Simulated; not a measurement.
# Relaxation around As on the N site in BN

As on the N site in BN, a crystal with space group P6₃mc: neutral, in a supercell of 128 atoms. The atoms were relaxed with r²SCAN.

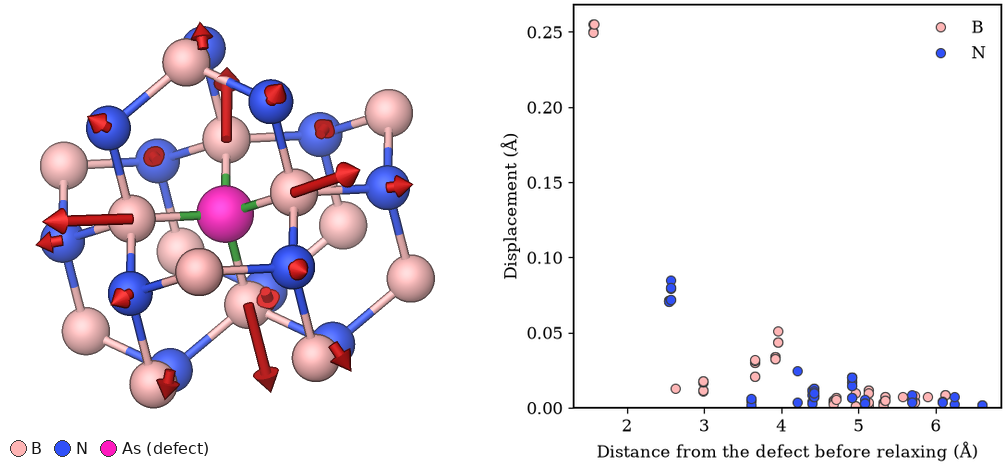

Left: the surroundings of the defect before relaxing, with arrows 6 times as long as the displacements. Right: how far each other atom moves.

The nearest neighbours of the As atom are four B. Their distance from it grows from 1.56 to 1.82 Å on average. The largest displacement of another atom is 0.26 Å; beyond 4.9 Å, half the shortest distance between a defect and its periodic image, no atom moves by more than 0.02 Å.

Cost of the run (relaxation of atoms, r2SCAN, B64AsN63, 128 atoms, k-mesh 1×1×1, cutoff 500 eV): 3 min of wall time on 4 threads of Arm Neoverse V1, shared host.
